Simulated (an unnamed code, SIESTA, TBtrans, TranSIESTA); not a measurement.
# Green-function transport: Al chain with an N atom on top of one atom, part 2 of 4

Aim: how much does the transmission of Al chain with an N atom on top of one atom hang on the level of theory? The current runs along the third cell vector; the first and last atoms are layers of the leads.

SIESTA 5.4.2, TranSIESTA 5.4.2, TBtrans 5.4.2 and the unnamed code; PBE, numerical atomic orbitals (DZP), PseudoDojo norm-conserving files converted to PSML; other levels are named step by step (the session's first sound run).

So far. Step 2 (Bulk run of the lead): SIESTA lists orbital radii in bohr. The longest on the lead's atoms, 7.97 bohr, is 4.22 Å, so two such orbitals overlap up to 8.43 Å; the nearest atoms of layers two apart are 12.00 Å apart. The projectors of the pseudopotentials let the Hamiltonian reach a little farther than the overlap. Step 3 (Self-consistent junction, 0 V, case PBE, DZP): The open region is not held to a fixed charge; it ends 0.0092 electron over neutrality, which is small.

### Step 4. T(E) at 0 V, case PBE, DZP

This step: PBE, numerical atomic orbitals (DZP), PseudoDojo norm-conserving files converted to PSML; open system by non-equilibrium Green functions (TBtrans 5.4.2).

T(E) comes from the Green function of the saved Hamiltonian with both leads attached, energy by energy.

File TBT.fdf:

```
TS.Voltage 0 eV
%block TBT.k
  1 0 0 0.0
  0 1 0 0.0
  0 0 1 0.0
%endblock TBT.k
%block TBT.Contour.line
  from -2.0125 eV to 2.0125 eV
  delta 0.025 eV
  method mid-rule
%endblock TBT.Contour.line
TBT.T.Bulk true
TBT.DOS.Gf true
TBT.T.Eig 3
TBT.Elecs.Eta 0.0001 eV
TBT.DOS.A true
TBT.Current.Orb true
%include DEV.fdf
```

Launch:

```bash
OMP_NUM_THREADS=1 mpirun -n 2 tbtrans TBT.fdf > dzp.tbt0.out
```

Numbers of over 12 decimals in the logs are rounded to 6 here.

The log of the run:

```text
[set-up: chosen lines alone; mixer, timer, moment and ruler lines and repeats of a warning are left out throughout]
                           *  WELCOME TO TBtrans  *
reinit: Reading from file TBT.fdf
reinit: System Label: DEV
tbt: Number of transport k-points = 1
tbt: Electronic temperature (reference)             =  300.0000 K
tbt: No applied bias
tbt:           >> Electrodes <<
tbt: >> Left
tbt:   Chemical shift                               =    0.000000 eV
tbt:   Electronic temperature                       =  300.000000 K
tbt:   Electrode self-energy imaginary Eta          =  0.1000E-03 eV
tbt: >> Right
tbt:   Chemical shift                               =    0.000000 eV
tbt:   Electronic temperature                       =  300.000000 K
tbt:   Electrode self-energy imaginary Eta          =  0.1000E-03 eV
ts:              >> TBtrans contour <<
 Left principal cell is perfect!
 Right principal cell is perfect!
Region (6): [A]-device
  [ 5 -- 10 ]
  [ 1 -- 4 ]
  [ 5 -- 9 ]
  [ 11 -- 14 ]
  [ 6 -- 10 ]
Region (2): [TRI] device region
tbt: Estimated file size of DEV.TBT.nc: 3.687 MB
[...]
Currents (ensure entire Fermi function window):
Left -> Right, V [V] / I [A]:  0.00000     V /  0.00000     A
Left -> Right, V [V] / P [W]:  0.00000     V /  0.00000     W
```

This step gave:

```
transmission at the Fermi level : 0.9358
open channels of the lead       : 1.998
conductance                     : 0.9350 G₀
thermopower                     : 3.414 μV/K
```

One spin; set to 0 where a lead has no channel. The transmission by energy, zero at the Fermi level:

```csv
energy (eV),transmission
-2.000,0.427
-1.800,0.300
-1.600,0.169
-1.400,0.0549
-1.200,0
-1.000,0
-0.800,0
-0.600,0
-0.400,0
-0.375,1.00
-0.200,0.997
0.000,0.936
0.200,0.842
0.400,0.768
0.600,0.745
0.800,0.832
1.000,1.13
1.200,1.21
1.400,1.25
1.600,1.29
1.800,1.35
2.000,1.43
```

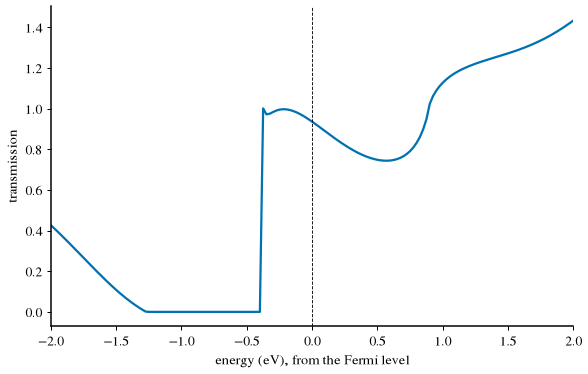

Transmission, plotted against energy.

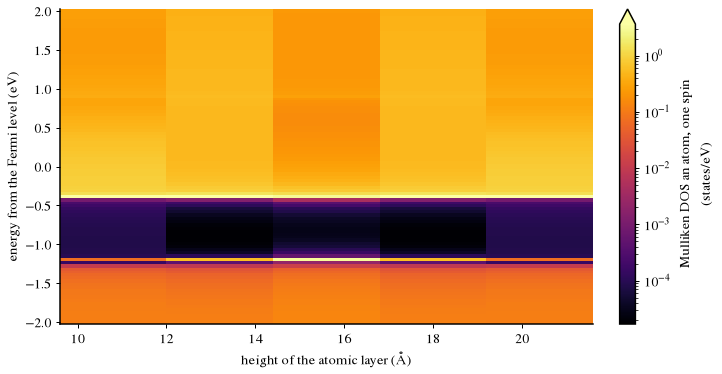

Mulliken DOS an atom, one spin over height of the atomic layer and energy from the Fermi level.

One spin. The open channels of the lead by energy, zero at the Fermi level:

```csv
energy (eV),open channels of the lead
-2.0000,1.000
-1.7500,1.000
-1.5000,1.000
-1.2500,4.0e-6
-1.0000,1.1e-8
-0.7500,3.1e-9
-0.5000,1.5e-8
-0.2500,2.00
0.0000,2.00
0.2500,2.00
0.5000,2.00
0.7500,2.00
1.0000,3.00
1.2500,3.00
1.5000,3.00
1.7500,3.00
2.0000,3.00
```

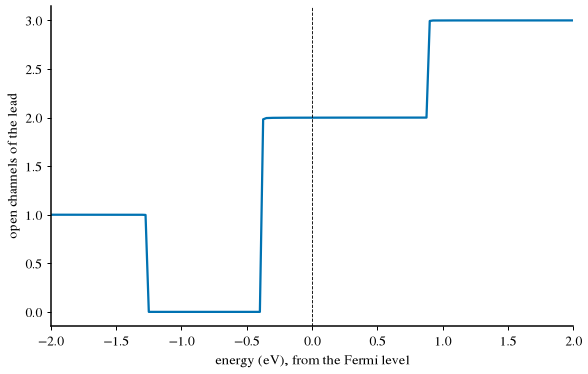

Open channels of the lead against energy.

The density of states, device has structure finer than the step of the table below, so its rows give means over 0.25 eV, whole bins alone (the curve runs from -2 to 2 eV). Peaks (eV: height): -1.200: 7.47, -0.375: 21.7.

One spin; device region. The density of states, device by energy, zero at the Fermi level; means over each step:

```csv
energy (eV),"density of states, device (states/eV)"
-1.75,0.651
-1.50,0.466
-1.25,0.839
-1.00,3.5e-4
-0.75,2.9e-4
-0.50,1.12
-0.25,5.66
0.00,3.24
0.25,2.72
0.50,2.30
0.75,2.05
1.00,2.17
1.25,1.96
1.50,1.85
1.75,1.82
```

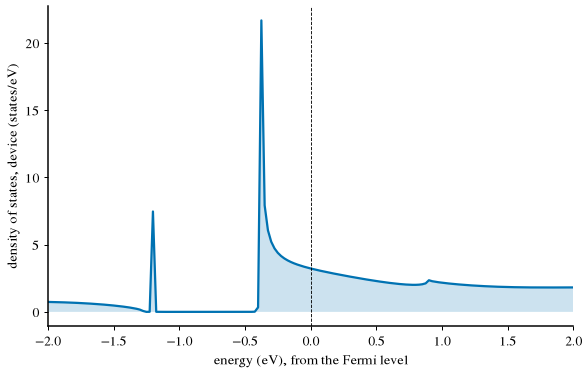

Density of states, device against energy.

Table of eigenchannel transmission by energy, zero at the Fermi level:

```csv
energy (eV),channel 1,channel 2,channel 3
-2.000,0.427,1.1e-10,2.3e-14
-1.800,0.300,1.1e-10,2.3e-14
-1.600,0.169,1.2e-10,2.4e-14
-1.400,0.0549,1.2e-10,1.7e-13
-1.200,5.3e-8,3.6e-9,1.1e-10
-1.000,3.9e-10,1.0e-10,2.9e-12
-0.800,2.2e-10,9.8e-11,1.0e-11
-0.600,3.9e-10,1.3e-10,8.8e-11
-0.400,1.3e-5,1.8e-8,3.7e-10
-0.200,0.889,0.107,6.8e-10
0.000,0.817,0.119,7.4e-10
0.200,0.741,0.101,9.6e-10
0.400,0.691,0.0773,1.6e-9
0.600,0.691,0.0538,4.1e-9
0.800,0.800,0.0325,3.0e-8
1.000,0.956,0.158,0.0146
1.200,0.959,0.248,0.00259
1.400,0.971,0.281,0.00103
1.600,0.980,0.297,0.0167
1.800,0.987,0.308,0.0571
2.000,0.992,0.315,0.127
```

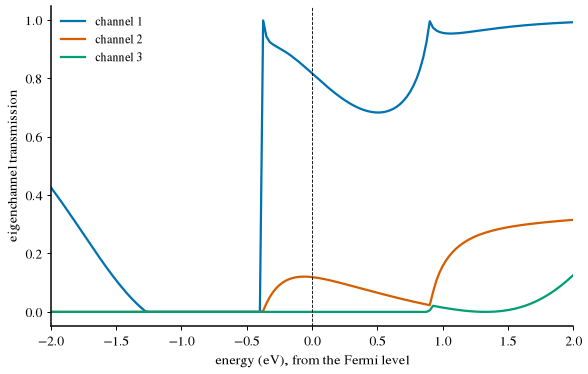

Eigenchannel transmission against energy.

The conductance is 0.935 G0. The largest eigenchannels at the Fermi level pass 0.82 and 0.12. By hand: With G0 = 2e²/h = 77.48 µS, G = 0.935 × 77.48 µS = 72.4 µS, a resistance of 13.8 kΩ. Mott's formula S = −(π²k²T/3e) d ln T/dE has the factor 7.33 µV/K × eV at 300 K; T(−0.05 eV) = 0.9573 and T(+0.05 eV) = 0.9126 give a slope of -0.478 per eV and S ≈ 3.50 µV/K, against 3.41 from the full integral. The shot noise follows from the channels: F = ΣT(1 − T)/ΣT = 0.255 / 0.936 = 0.27.

### Step 5. The same cell by plane waves

This step: PBE, plane waves with PAW; transmission by layers (unnamed code).

Plane waves have no basis tied to the atoms, so this run checks the orbital bases from outside. It uses PAW potentials and a periodic cell whose end atoms stand for the leads. Level: PBE, plane waves with PAW; transmission by layers.

File input.yaml:

```yaml
crystal:
  lattice:
    - [9.0, 0.0, 0.0]
    - [0.0, 9.0, 0.0]
    - [0.0, 0.0, 31.2]
  atoms:
    - { symbol: Al, position: [0.5, 0.5, 0.0384615385] }
    - { symbol: Al, position: [0.5, 0.5, 0.1153846154] }
    - { symbol: Al, position: [0.5, 0.5, 0.1923076923] }
    - { symbol: Al, position: [0.5, 0.5, 0.2692307692] }
    - { symbol: Al, position: [0.5, 0.5, 0.3461538462] }
    - { symbol: Al, position: [0.5, 0.5, 0.4230769231] }
    - { symbol: Al, position: [0.5, 0.5, 0.5] }
    - { symbol: "N", position: [0.681255556, 0.5, 0.5] }
    - { symbol: Al, position: [0.5, 0.5, 0.5769230769] }
    - { symbol: Al, position: [0.5, 0.5, 0.6538461538] }
    - { symbol: Al, position: [0.5, 0.5, 0.7307692308] }
    - { symbol: Al, position: [0.5, 0.5, 0.8076923077] }
    - { symbol: Al, position: [0.5, 0.5, 0.8846153846] }
    - { symbol: Al, position: [0.5, 0.5, 0.9615384615] }
kpoints:
  mp_grid: { grid: [1, 1, 3] }
hamiltonian:
  xc: pbe
scf:
  occupations: { method: fermi_dirac, width: 0.05 }
output:
  transmission:
    leads: [[0, 1]]
    e_range: [-2.0, 2.0]
    de: 0.05
    kmesh: [1, 1]
    reduced_basis: true
  write_potential: true
  write_density: true
  volumetric_format: npy
```

Launch:

```bash
dft run input.yaml --threads 2 --pin off --max-ram 4096MiB --backend cpu --events-out ev --progress --plain --runs-dir out
```

The log of the run:

```text
Engine: dft, aarch64-unknown-linux-gnu
Pseudopotentials: kind: paw
Pseudopotential: Al, paw, valence charge 3, recommended cutoff 420 eV (normal), Al.paw
Pseudopotential: N, paw, valence charge 5, recommended cutoff 420 eV (normal), N.paw
Functional definition: PBE
  parameter kappa = 0.804
  parameter beta = 0.066725
  exchange = pbe_x(kappa = kappa, mu = beta*pi^2/3)
  correlation = pbe_c(beta = beta)
Crystal: 14 atoms, lattice volume = 2527.200 Å³
Basis set: ecut = 420 eV, 49325 PW (Γ)
Bands: 36, of which v1, the nominal top of the filled ones, is band 22 counted from 1 (21 counted from 0)
Symmetry: 4 space group operations
Space group: Pmm2 (ITA 25), of the structure as read, at distance tolerance 1.4e-4 Å
k-points: 2 of 3
Non-local potential: Al, projectors of the file, l = 0: 2, l = 1: 2, l = 2: 1
Non-local potential: N, projectors of the file, l = 0: 2, l = 1: 2, l = 2: 1
PAW form: soft (Blöchl's): semilocal exchange-correlation on the pseudo side does not see the compensation charge
PAW one-centre angular grid: Al, 110 points (default); XC on 64 Gauss nodes
PAW one-centre angular grid: N, 110 points (default); XC on 64 Gauss nodes
Initial density: superposition of atomic densities (neutral atoms: chi_scale 0, normalization atom), corrected by the library's trained network
Initial wavefunctions: pseudopotential atomic-orbital guess
Functional: x = pbe(κ = 0.804, μ = 0.219515), c = pbe(β = 0.066725)
SCF iter   1: F=—  HF=-7344.298437 eV  |F-HF|=—  |Δ(HF+E_count)|=         —  Δρ=3.82e-3  dr2=3.68e-1  ethr=1.77e-3  ⟨swp⟩=7.5  Hψ=408  notcnv=0
preconditioner: auto → LDOS  [metal: Δε(μ)=0.092 eV  Ē_g=4.004 eV  σ=0.050 eV  W_gap=0.40  n_scr=92 (ndim 8)  ℏωp=4.8 eV  f_vac=0.613  D(μ)=18.18/eV (n_scr^D=66)  β→1.0]
SCF iter   2: F=—  HF=-7344.247529 eV  |F-HF|=—  |Δ(HF+E_count)|=   5.09e-2  Δρ=1.41e-3  dr2=1.00e-1  ethr=8.36e-4  ⟨swp⟩=2.0  Hψ=159  notcnv=0  defer=1
SCF iter   3: F=—  HF=-7344.256315 eV  |F-HF|=—  |Δ(HF+E_count)|=   8.79e-3  Δρ=4.19e-4  dr2=1.32e-2  ethr=2.28e-4  ⟨swp⟩=2.0  Hψ=112  notcnv=0  defer=1
SCF iter   4: F=—  HF=-7344.259654 eV  |F-HF|=—  |Δ(HF+E_count)|=   3.34e-3  Δρ=2.58e-4  dr2=3.04e-3  ethr=3.00e-5  ⟨swp⟩=2.0  Hψ=108  notcnv=0  defer=1
SCF iter   5: F=—  HF=-7344.259703 eV  |F-HF|=—  |Δ(HF+E_count)|=   4.86e-5  Δρ=8.29e-5  dr2=5.83e-4  ethr=6.92e-6  ⟨swp⟩=2.0  Hψ=75  notcnv=0  defer=1
SCF iter   6: F=—  HF=-7344.259761 eV  |F-HF|=—  |Δ(HF+E_count)|=   5.81e-5  Δρ=3.46e-5  dr2=9.98e-5  ethr=1.33e-6  ⟨swp⟩=2.0  Hψ=116  notcnv=0  defer=1
SCF iter   7: F=—  HF=-7344.259854 eV  |F-HF|=—  |Δ(HF+E_count)|=   9.36e-5  Δρ=1.53e-5  dr2=3.26e-5  ethr=2.27e-7  ⟨swp⟩=2.5  Hψ=102  notcnv=0  defer=1
SCF iter   8: F=—  HF=-7344.259854 eV  |F-HF|=—  |Δ(HF+E_count)|=   6.39e-8  Δρ=6.68e-6  dr2=6.94e-6  ethr=7.41e-8  ⟨swp⟩=1.0  Hψ=71  notcnv=0  defer=1
SCF iter   9: F=—  HF=-7344.259855 eV  |F-HF|=—  |Δ(HF+E_count)|=   3.34e-7  Δρ=2.56e-6  dr2=5.46e-7  ethr=1.58e-8  ⟨swp⟩=1.0  Hψ=71  notcnv=0  defer=1
SCF iter  10: F=—  HF=-7344.259855 eV  |F-HF|=—  |Δ(HF+E_count)|=   8.29e-8  Δρ=1.13e-6  dr2=1.96e-7  ethr=1.24e-9  ⟨swp⟩=3.0  Hψ=119  notcnv=0  defer=1
SCF iter  11: F=-7344.259855 eV  HF=-7344.259855 eV  |F-HF|=2.16e-8  |Δ(HF+E_count)|=   1.25e-8  Δρ=4.52e-7  dr2=2.84e-8  ethr=2.27e-10  ⟨swp⟩=8.5  Hψ=178  notcnv=0
SCF 1 converged in 11 iterations: F = -7344.259855 eV  dr2 = 2.84e-8
  greatest PAW one-centre occupation: 0.834 electrons in one spin orbital (limit 2), on the N atom at site 7 (counted from 0), in its partial waves of l = 0
transmission: 39 of 234 steps passed
transmission: 78 of 234 steps passed
[...]
transmission: 234 of 234 steps passed
WARN: The output density's exchange-correlation potential varies sharply where the density is thin. Do not read a vacuum level from v_tot or v_xc, or from such a field of the output density. On a cell that repeats whose density bears no net charge and no dipole along the vacuum's axis use v_es (v_loc + v_h of the components); under efield.dipole_correction with no amplitude use v_es + v_field, which holds any externa [...]
SCF converged after 11 iterations
Free energy (F): -7344.259855 eV
Harris-Foulkes:  -7344.259855 eV  (|F-HF|=2.16e-8)
Internal energy: -7344.105543 eV  (E = F + TS)
E sigma→0 (E₀):  -7344.182699 eV
Entropy (-TS):   -0.154311 eV (-11.022 meV/atom)
Fermi energy:    -3.185276 eV
--- Per-component energies (eV) ---
  E_band       = -285.457007
  E_kinetic    = 377.192432
  E_local      = -1968.082796  (includes V_loc(G=0)·N_el)
  E_nonlocal   = 195.088992
  E_hartree    = 789.419573
  E_xc         = -538.576747
  E_vxc        = -400.388643  (∫ρ·V_xc dr)
  E_paw        = -6204.201563  (= ΣΔE_a)
  E_vpaw       = -68.107829  (= ΣTr[D̂ρ^β])
  E_aug_tail   = 0.000059  (compensation charges beyond the density's cutoff)
  E_ewald      = 5.054507
  E_smearing   = -0.154311  (= −TS)
  E_closure    = -0.000000  (closes the sum)
  Σ components = -7344.259855   (vs F -7344.259855, Δ=0.00e0)
--- Band table (eV) ---
  k-point 0: bands = [... 18 lower, -3.5211, -3.4189, -3.2821, -3.2253, -3.2042, -3.0221, -2.8037, -2.6564, ... 10 higher]
  k-point 1: bands = [... 18 lower, -3.4596, -3.3988, -3.3703, -3.2427, -3.1063, -2.9782, -2.9351, -2.6643, ... 10 higher]
--- Transmission ---
  basis      : 717 plane waves across, 39 finite elements along
  points     : 1, standing for a mesh of 1 x 1
  energies   : 81 from -2.000000 to 2.000000 eV about the Fermi level, 0.050000 eV apart; the leads are filled to 0.000000 eV, and channels, transmission and decay are at 0.000000 eV
  crystal 0  : Al1, at the sites [0, 1], period 2.4000 Å, over 28.80 Å; its Hamiltonian steps by up to 25.2 meV: too much for a lead, lay more layers or, if its atoms are ordered, name the step of that order
    offset         : up to 0.0000 Å between an atom of the period and one for which it stands
    channels       : 2.000000e0 a spin
    conductance    : none, the energies end too early or step too widely for 300 K: set another output.transmission.e_range or a lower de, or, where they end at an eighth of basis.ecutwfc, a higher one
  junction   : crystal 0 to crystal 0, 0.70 to 29.50 Å
    transmission   : 1.026334e0 a spin
    error estimate : 5.691932e-5 a spin from the reduction of the transverse basis, at the most 2.756111e-4 at -0.350000 eV
    conductance    : none, the energies end too early or step too widely for 300 K: set another output.transmission.e_range or a lower de, or, where they end at an eighth of basis.ecutwfc, a higher one
```

Elapsed: 2.5 min, on 2 threads; peak memory 1.5 GiB.

The column dr2 measures how far the density is from self-consistency, as an energy; F and HF (Harris–Foulkes) agree once it is small.

Numbers from this step:

```
free energy                     : -7344.2599 eV
transmission at the Fermi level : 1.026
```

One spin. Table of transmission by energy, zero at the Fermi level:

```csv
energy (eV),transmission
-2.0000,0.495
-1.7500,0.337
-1.5000,0.151
-1.2500,0.00859
-1.0000,0
-0.7500,0
-0.5000,0
-0.2500,0.943
0.0000,1.03
0.2500,0.848
0.5000,0.667
0.7500,0.681
1.0000,1.10
1.2500,1.23
1.5000,1.29
1.7500,1.38
2.0000,1.50
```

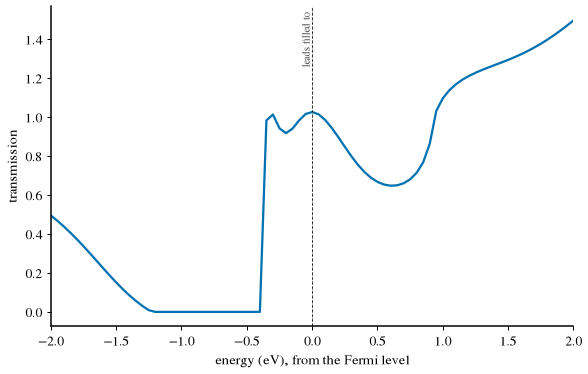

Transmission against energy.

One spin. Table of open channels of the lead by energy, zero at the Fermi level:

```csv
energy (eV),open channels of the lead
-2.0000,1
-1.7500,1
-1.5000,1
-1.2500,1
-1.0000,0
-0.7500,0
-0.5000,0
-0.2500,2
0.0000,2
0.2500,2
0.5000,2
0.7500,2
1.0000,3
1.2500,3
1.5000,3
1.7500,3
2.0000,3
```

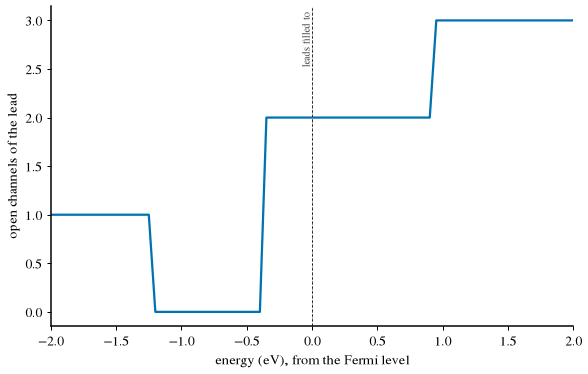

Open channels of the lead against energy.

The transmission at the Fermi level is 1.03.

The transmission at the Fermi level comes to 1.03.

(Continued in part 3 of 4.)

[Logs are printed without paths, hosts, clocks, repeated set-up lines and the standing remarks that a program may print on its own settings, such as how far it seeks lower states.]

[Hosts, paths, dates, database ids (printed as entryN), source tags and the programs' standing remarks are cut or masked in the printed files.]

[The hand estimate by Mott's formula is printed only where it lies within 25 % of the full integral.]
